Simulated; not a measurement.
GaAs (slab)

```
CELL_PARAMETERS angstrom
4.11800 0.00000 0.00000
-2.05900 3.56629 0.00000
0.00000 0.00000 28.00000
ATOMIC_POSITIONS crystal
Ga 0.33333 0.66667 0.50511
As 0.66667 0.33333 0.49489
```

A point of a scan over the structure, not its minimum; not relaxed (largest force 0.3 eV/Å); PAW files of the earlier set (soft_1).

All numbers below come from an electronic-structure code, DFT PBE, scalar-relativistic, plane waves, PAW.

Core electrons are frozen (PAW), and the valence fields are smoothed inside the atomic spheres.

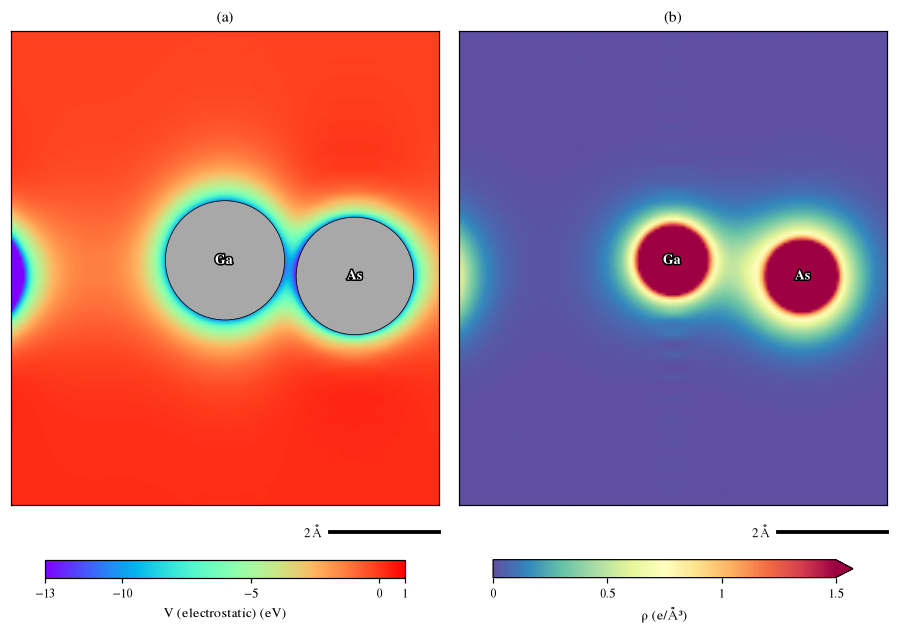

Figure 1. (a) electrostatic potential (local pseudopotential plus Hartree) felt by an electron; (b) valence pseudo-density on the (110) plane of the calculation cell, a cut from vacuum to vacuum. Grey discs cover the atomic cores in the potential map.

### What does the map show?

The plane passes through Ga and As nuclei.
Ga–As (2.39 Å): ρ at the midpoint is about 0.53 e/Å³.
The density dies away to nearly zero in the vacuum.
Outside the cores the potential energy rises away from the atoms and is highest in the vacuum; its zero is arbitrary.

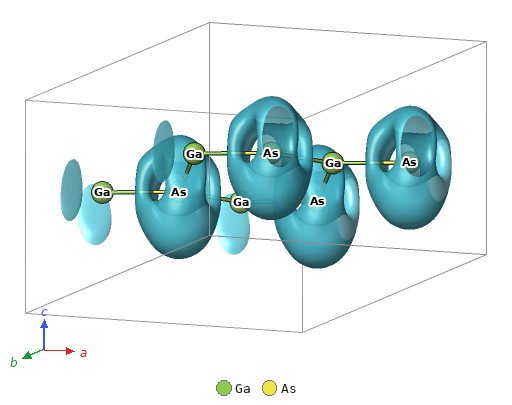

Figure 2. Isosurface of the ELF at 0.65 (cyan), seen at an oblique angle. Core shells and regions of very low density are left out. Sticks mark near contacts.

### Identify the bonds, lone pairs and shells in this picture.

The surface consists of one region on As in which the atom's valence shell and bonds are merged, counted in one cell of 2 atoms. Counts are for one cell; the picture repeats the cell along the surface. Profiles from the grid: Ga–As (2.39 Å): the ELF is about 0.70 at the midpoint.

The PBE single point behind this (2 atoms in its input) took 22 s of wall time on one thread of Arm Neoverse N1, with a peak memory of 0.5 GiB. Launch command: `dft run input.yaml --threads 1 --pin off --max-ram 3072MiB --backend cpu --events-out ev --progress --plain --runs-dir out`. The host was shared, and the program was a development build.
